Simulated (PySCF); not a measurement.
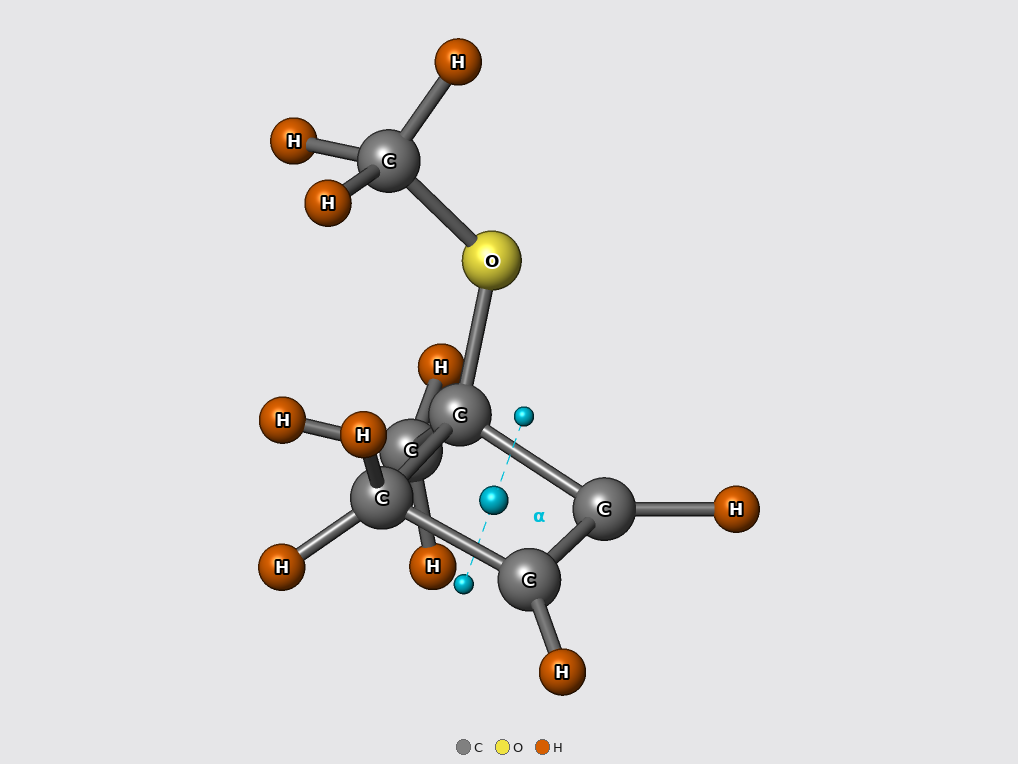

The small points mark where nucleus-independent chemical shifts (NICS) were computed: at the centre of each lettered ring and 1 Å above and below it. Geometry: a frame of a GFN2-xTB molecular-dynamics simulation, not a minimum. Level of theory: GIAO PBE0/pcSseg-1 NMR shielding, non-relativistic, gas phase (PySCF 2.14.0).

Give NICS(0), NICS(1) and the out-of-plane component NICS(1)zz for each ring (means of the two sides).

| ring | members | NICS(0) | NICS(1) | NICS(1)zz |
| --- | --- | --- | --- | --- |
| α | C4 | 1.2 | −1.5 | 3.4 |

Values in ppm.

Cost: the PBE0/pcSseg-1 NMR shielding run behind this (17 atoms in its input) took 35 s (wall time) on one thread of Arm Neoverse N1, with a peak memory of 0.78 GiB. The host was shared with other jobs.
